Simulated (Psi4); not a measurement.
**SiH4S2O: single-point calculation**

SiH4S2O, computed with MP2/cc-pVDZ, RHF (Psi4 1.11).

The geometry comes from this level: PBE0-D4/def2-TZVP.

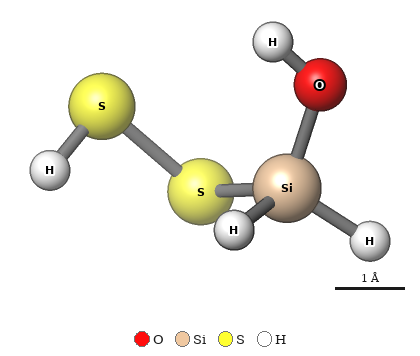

**Figure 1.** The input geometry (ball-and-stick view, seen at a tilt). Bond lengths as drawn: H–O 0.96 Å, H–S 1.35 Å, H–Si 1.48 Å, O–Si 1.64 Å, S–S 2.07 Å and S–Si 2.15 Å.

Input file (input.dat):
```
memory 1.6 GB

molecule m {
  0 1
  O      0.267700     1.142800    -1.342000
  Si     0.928500     0.284000    -0.115400
  S      0.155000    -1.713700     0.018200
  S     -1.811500    -1.128300     0.276200
  H     -0.681500     1.279900    -1.299000
  H      0.669200     0.936800     1.192300
  H      2.374700     0.159000    -0.404700
  H     -1.810000    -1.017500     1.618400
  symmetry c1
}

set {
  basis cc-pVDZ
  scf_type df
  num_frozen_docc 16
  diis false
  scf_initial_accelerator none
  maxiter 80
}

e_tot, wfn = energy("mp2", return_wfn=True)
print_variables()
```

Machine: 1 thread of AMD EPYC (Zen 5), 16 GiB of memory available, shared host.

Run as:
```bash
psi4 input.dat output.dat -n 1
```

What the program printed:
```
Psi4 1.11 release

   => Loading Basis Set <=

    Name: CC-PVDZ
    Role: ORBITAL
    Keyword: BASIS

         ---------------------------------------------------------
                                   SCF
                              RHF Reference
                        1 Threads,   1525 MiB Core
         ---------------------------------------------------------

  ==> Geometry <==

    Molecular point group: c1
    Full point group: C1

    Geometry (in Angstrom), charge = 0, multiplicity = 1:

       Center              X                  Y                   Z               Mass
    ------------   -----------------  -----------------  -----------------  -----------------
         O            0.465530601181     1.707988905912    -1.215463006716    15.994914619570
         SI           1.126330601181     0.849188905912     0.011136993284    27.976926534650
         S            0.352830601181    -1.148511094088     0.144736993284    31.972071174400
         S           -1.613669398819    -0.563111094088     0.402736993284    31.972071174400
         H           -0.483669398819     1.845088905912    -1.172463006716     1.007825032230
         H            0.867030601181     1.501988905912     1.318836993284     1.007825032230
         H            2.572530601181     0.724188905912    -0.278163006716     1.007825032230
         H           -1.612169398819    -0.452311094088     1.744936993284     1.007825032230

  Running in c1 symmetry.

  Rotational constants: A =      0.18499  B =      0.07580  C =      0.05975 [cm^-1]
  Rotational constants: A =   5545.87035  B =   2272.46714  C =   1791.16680 [MHz]
  Nuclear repulsion =  286.065460086064377

  Charge       = 0
  Multiplicity = 1
  Electrons    = 58
  Nalpha       = 29
  Nbeta        = 29

  ==> Algorithm <==

  SCF Algorithm Type is DF.
  DIIS disabled.
  MOM disabled.
  Fractional occupation disabled.
  Guess Type is SAD.
  Energy threshold   = 1.00e-08
  Density threshold  = 1.00e-08
  Integral threshold = 1.00e-12

  ==> Primary Basis <==

  Basis Set: CC-PVDZ
    Blend: CC-PVDZ
    Number of shells: 42
    Number of basis functions: 88
    Number of Cartesian functions: 92
    Spherical Harmonics?: true
    Max angular momentum: 2

   => Loading Basis Set <=

    Name: (CC-PVDZ AUX)
    Role: JKFIT
    Keyword: DF_BASIS_SCF

  ==> Integral Setup <==

  DFHelper Memory: AOs need 0.032 GiB; user supplied 1.118 GiB.
  SCF_SUBTYPE=INCORE selected. In-core MEM_DF algorithm will be used.
  Using in-core AOs.

  ==> MemDFJK: Density-Fitted J/K Matrices <==

    J tasked:                   Yes
    K tasked:                   Yes
    wK tasked:                   No
    Memory [MiB]:              1144
    Algorithm:                 Core
    Schwarz Cutoff:           1E-12
    Mask sparsity (%):       0.1033
    Fitting Condition:        1E-10

   => Auxiliary Basis Set <=

  Basis Set: (CC-PVDZ AUX)
    Blend: CC-PVDZ-JKFIT
    Number of shells: 168
    Number of basis functions: 498
    Number of Cartesian functions: 571
    Spherical Harmonics?: true
    Max angular momentum: 3

  Minimum eigenvalue in the overlap matrix is 1.1557963490E-02.
  Reciprocal condition number of the overlap matrix is 2.8136489958E-03.
    Using symmetric orthogonalization.

  ==> Pre-Iterations <==

  SCF Guess: Superposition of Atomic Densities via on-the-fly atomic UHF (no occupation information).

   -------------------------
    Irrep   Nso     Nmo
   -------------------------
     A         88      88
   -------------------------
    Total      88      88
   -------------------------

  ==> Iterations <==

                           Total Energy        Delta E     RMS |[F,P]|

   @DF-RHF iter SAD: -1160.65869056603742   -1.16066e+03   0.00000e+00
   @DF-RHF iter   1: -1161.15127410931632   -4.92584e-01   4.99447e-03
   @DF-RHF iter   2: -1161.22364256427795   -7.23685e-02   3.06342e-03
   @DF-RHF iter   3: -1161.24083048634861   -1.71879e-02   2.00855e-03
   @DF-RHF iter   4: -1161.24718965967236   -6.35917e-03   1.33739e-03
   @DF-RHF iter   5: -1161.24997894812168   -2.78929e-03   8.94021e-04
   @DF-RHF iter   6: -1161.25118733889781   -1.20839e-03   5.95195e-04
   @DF-RHF iter   7: -1161.25172932936016   -5.41990e-04   3.97743e-04
   @DF-RHF iter   8: -1161.25196851953933   -2.39190e-04   2.64973e-04
   @DF-RHF iter   9: -1161.25207545611670   -1.06937e-04   1.76933e-04
   @DF-RHF iter  10: -1161.25212288709577   -4.74310e-05   1.17948e-04
   @DF-RHF iter  11: -1161.25214404242524   -2.11553e-05   7.87236e-05
   @DF-RHF iter  12: -1161.25215344429262   -9.40187e-06   5.25003e-05
   @DF-RHF iter  13: -1161.25215763298024   -4.18869e-06   3.50330e-05
   @DF-RHF iter  14: -1161.25215949610765   -1.86313e-06   2.33681e-05
   @DF-RHF iter  15: -1161.25216032573167   -8.29624e-07   1.55917e-05
   @DF-RHF iter  16: -1161.25216069488806   -3.69156e-07   1.04012e-05
   @DF-RHF iter  17: -1161.25216085923012   -1.64342e-07   6.93955e-06
   @DF-RHF iter  18: -1161.25216093236872   -7.31386e-08   4.62960e-06
   @DF-RHF iter  19: -1161.25216096492477   -3.25560e-08   3.08874e-06
   @DF-RHF iter  20: -1161.25216097941507   -1.44903e-08   2.06065e-06
   @DF-RHF iter  21: -1161.25216098586429   -6.44923e-09   1.37479e-06
   @DF-RHF iter  22: -1161.25216098873443   -2.87014e-09   9.17199e-07
   @DF-RHF iter  23: -1161.25216099001318   -1.27875e-09   6.11920e-07
   @DF-RHF iter  24: -1161.25216099058116   -5.67979e-10   4.08248e-07
   @DF-RHF iter  25: -1161.25216099083536   -2.54204e-10   2.72367e-07
   @DF-RHF iter  26: -1161.25216099094632   -1.10958e-10   1.81712e-07
   @DF-RHF iter  27: -1161.25216099099907   -5.27507e-11   1.21231e-07
   @DF-RHF iter  28: -1161.25216099101840   -1.93268e-11   8.08806e-08
   @DF-RHF iter  29: -1161.25216099103000   -1.15961e-11   5.39603e-08
   @DF-RHF iter  30: -1161.25216099103386   -3.86535e-12   3.60002e-08
   @DF-RHF iter  31: -1161.25216099103500   -1.13687e-12   2.40179e-08
   @DF-RHF iter  32: -1161.25216099103750   -2.50111e-12   1.60238e-08
   @DF-RHF iter  33: -1161.25216099103773   -2.27374e-13   1.06904e-08
   @DF-RHF iter  34: -1161.25216099103613    1.59162e-12   7.13225e-09
  Energy and wave function converged.

  ==> Post-Iterations <==

    Orbital Energies [Eh]
    ---------------------

    Doubly Occupied:

       1A    -91.995412     2A    -91.970262     3A    -68.838109
       4A    -20.570638     5A     -8.997658     6A     -8.975714
       7A     -6.679485     8A     -6.677789     9A     -6.675415
      10A     -6.657401    11A     -6.655268    12A     -6.653473
      13A     -6.181917    14A     -4.289057    15A     -4.288245
      16A     -4.287245    17A     -1.355987    18A     -1.062662
      19A     -0.886296    20A     -0.756737    21A     -0.650930
      22A     -0.588979    23A     -0.562425    24A     -0.555693
      25A     -0.503540    26A     -0.483489    27A     -0.458793
      28A     -0.383763    29A     -0.373782

    Virtual:

      30A      0.101119    31A      0.147078    32A      0.161014
      33A      0.177265    34A      0.208018    35A      0.234602
      36A      0.251914    37A      0.398730    38A      0.405433
      39A      0.442417    40A      0.469193    41A      0.494221
      42A      0.520084    43A      0.545862    44A      0.572436
      45A      0.583126    46A      0.627387    47A      0.653657
      48A      0.679908    49A      0.690477    50A      0.703181
      51A      0.719804    52A      0.772602    53A      0.792372
      54A      0.810028    55A      0.826061    56A      0.865990
      57A      0.916738    58A      0.959447    59A      0.982294
      60A      1.032501    61A      1.049489    62A      1.073005
      63A      1.112856    64A      1.144267    65A      1.233346
      66A      1.301729    67A      1.335659    68A      1.378832
      69A      1.417518    70A      1.450362    71A      1.574293
      72A      1.617428    73A      1.683552    74A      1.692277
      75A      1.727068    76A      1.742088    77A      1.861379
      78A      1.875991    79A      2.151123    80A      2.179221
      81A      2.286029    82A      2.329100    83A      2.460525
      84A      3.057907    85A      3.208136    86A      3.283814
      87A      3.439399    88A      4.039155

    Final Occupation by Irrep:
              A
    DOCC [    29 ]
    NA   [    29 ]
    NB   [    29 ]

  @DF-RHF Final Energy: -1161.25216099103613

   => Energetics <=

    Nuclear Repulsion Energy =            286.0654600860643768
    One-Electron Energy =               -2176.6029151591783375
    Two-Electron Energy =                 729.2852940820778258
    Total Energy =                      -1161.2521609910361349

Computation Completed

Properties will be evaluated at   0.000000,   0.000000,   0.000000 [a0]

Properties computed using the SCF density matrix

 Multipole Moments:

 ------------------------------------------------------------------------------------
     Multipole            Electronic (a.u.)      Nuclear  (a.u.)        Total (a.u.)
 ------------------------------------------------------------------------------------

 L = 1.  Multiply by 2.5417464519 to convert [e a0] to [Debye]
 Dipole X            :         -1.5732499            1.2532189           -0.3200310
 Dipole Y            :         -2.9769063            3.3742128            0.3973066
 Dipole Z            :         -0.9047772            1.5211267            0.6163495
 Magnitude           :                                                    0.8000994

 ------------------------------------------------------------------------------------

	total time  =          1 seconds =       0.02 minutes

  //>>>>>>>>>>>>>>>>>>>>>>>>>>>>>>>>>>>//
  //               DFMP2               //
  //<<<<<<<<<<<<<<<<<<<<<<<<<<<<<<<<<<<//

   => Loading Basis Set <=

    Name: (CC-PVDZ AUX)
    Role: RIFIT
    Keyword: DF_BASIS_MP2

	 --------------------------------------------------------
	                          DF-MP2
	      2nd-Order Density-Fitted Moller-Plesset Theory
	              RMP2 Wavefunction,   1 Threads

	 --------------------------------------------------------

   => Auxiliary Basis Set <=

  Basis Set: (CC-PVDZ AUX)
    Blend: CC-PVDZ-RI
    Number of shells: 114
    Number of basis functions: 340
    Number of Cartesian functions: 396
    Spherical Harmonics?: true
    Max angular momentum: 3

	 --------------------------------------------------------
	                 NBF =    88, NAUX =   340
	 --------------------------------------------------------
	   CLASS    FOCC     OCC    AOCC    AVIR     VIR    FVIR
	   PAIRS      16      29      13      59      59       0
	 --------------------------------------------------------

	-----------------------------------------------------------
	 ==================> DF-MP2 Energies <====================
	-----------------------------------------------------------
	 Reference Energy          =   -1161.2521609910361349 [Eh]
	 Singles Energy            =      -0.0000000000000000 [Eh]
	 Same-Spin Energy          =      -0.1351979013917805 [Eh]
	 Opposite-Spin Energy      =      -0.4140460136531021 [Eh]
	 Correlation Energy        =      -0.5492439150448826 [Eh]
	 Total Energy              =   -1161.8014049060809612 [Eh]
	-----------------------------------------------------------
	 ================> DF-SCS-MP2 Energies <==================
	-----------------------------------------------------------
	 SCS Same-Spin Scale       =       0.3333333333333333 [-]
	 SCS Opposite-Spin Scale   =       1.2000000000000000 [-]
	 SCS Same-Spin Energy      =      -0.0450659671305935 [Eh]
	 SCS Opposite-Spin Energy  =      -0.4968552163837225 [Eh]
	 SCS Correlation Energy    =      -0.5419211835143161 [Eh]
	 SCS Total Energy          =   -1161.7940821745503399 [Eh]
	-----------------------------------------------------------

	total time  =          0 seconds =       0.00 minutes

  Variable Map:
  ----------------------------------------------------------------------------
  "CURRENT CORRELATION ENERGY"           =>      -0.549243915045
  "CURRENT ENERGY"                       =>   -1161.801404906081
  "CURRENT REFERENCE ENERGY"             =>   -1161.252160991036
  "CUSTOM SCS-MP2 CORRELATION ENERGY"    =>      -0.541921183514
  "CUSTOM SCS-MP2 TOTAL ENERGY"          =>   -1161.794082174550
  "DD SOLVATION ENERGY"                  =>       0.000000000000
  "HF KINETIC ENERGY"                    =>    1161.370540979242
  "HF POTENTIAL ENERGY"                  =>   -2322.622701970278
  "HF TOTAL ENERGY"                      =>   -1161.252160991036
  "HF VIRIAL RATIO"                      =>       1.999898068718
  "MP2 CORRELATION ENERGY"               =>      -0.549243915045
  "MP2 DOUBLES ENERGY"                   =>      -0.549243915045
  "MP2 OPPOSITE-SPIN CORRELATION ENERGY" =>      -0.414046013653
  "MP2 SAME-SPIN CORRELATION ENERGY"     =>      -0.135197901392
  "MP2 SINGLES ENERGY"                   =>      -0.000000000000
  "MP2 TOTAL ENERGY"                     =>   -1161.801404906081
  "NUCLEAR REPULSION ENERGY"             =>     286.065460086064
  "ONE-ELECTRON ENERGY"                  =>   -2176.602915159178
  "PCM POLARIZATION ENERGY"              =>       0.000000000000
  "PE ENERGY"                            =>       0.000000000000
  "SCF ITERATION ENERGY"                 =>   -1161.252160991036
  "SCF ITERATIONS"                       =>      34.000000000000
  "SCF TOTAL ENERGY"                     =>   -1161.252160991036
  "SCS-MP2 CORRELATION ENERGY"           =>      -0.541921183514
  "SCS-MP2 TOTAL ENERGY"                 =>   -1161.794082174550
  "TWO-ELECTRON ENERGY"                  =>     729.285294082078

  Array Variable Map:
  ----------------------------------------------------------------------------
  "CURRENT DIPOLE"                       =>      -0.320030988000 ... 0.616349527601 1 by 3
  "SCF DIPOLE"                           =>      -0.320030988000 ... 0.616349527601 1 by 3
  "SCF TOTAL ENERGIES"                   =>   -1160.658690566037 ... -1161.252160991036 1 by 35

    Psi4 run time: 0:00:01.45
```

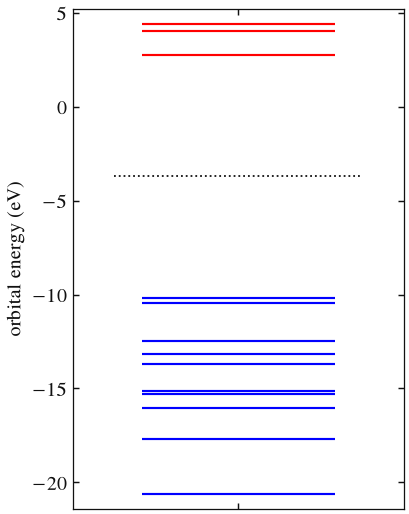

**Figure 2.** Orbital energies near the frontier (SCF reference); the dotted line parts filled from empty levels, and levels within 0.02 eV of each other stand side by side. Highest filled −10.17 eV, lowest empty 2.75 eV, 12.92 eV apart.

Key numbers:

| quantity | value |
| --- | --- |
| outcome | converged |
| total energy | −1161.801405 hartree |
| SCF energy | −1161.252161 hartree |
| MP2 energy | −1161.801405 hartree |
| correlation energy | −0.549244 hartree |
| basis functions | 88 |
| HOMO of the SCF reference | −10.17 eV |
| LUMO of the SCF reference | 2.75 eV |
| wall time | 2 s |
| peak memory | 0.27 GiB |
